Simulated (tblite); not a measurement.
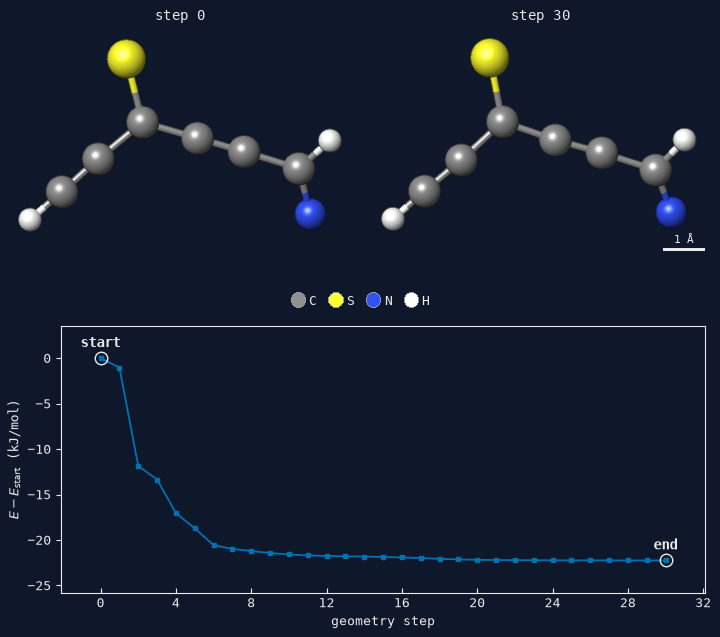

First and last geometry of a relaxation of C6H2NS (multiplicity 2), with the history of the run. A ball-and-stick model, seen at a tilt.

Method: GFN2-xTB geometry optimisation, gas phase (tblite 0.8.0). 

### What do the curves and the structures tell?

It converged. Over 30 geometry steps the energy falls by 22.3 kJ/mol. An H atom moves most after the best rigid fit: 0.14 Å. By element the largest moves are H 0.14 Å, S 0.09 Å, C 0.09 Å, N 0.05 Å. Among the contacts that change: C–N 1.278 → 1.229 Å, C–C 1.434 → 1.402 Å, C–C 1.225 → 1.204 Å, C–C 1.441 → 1.421 Å. Bond angles that change, for instance: C–C–S 115.5° → 121.8°, C–C–C 123.5° → 117.3°, C–C–N 121.5° → 127.6°.

Cost: the GFN2-xTB geometry optimisation behind this (10 atoms in its input) took 0.14 s of wall time on one thread of Arm Neoverse V2, with a peak memory of 0.18 GiB. The host was shared with other jobs, which can slow a run.
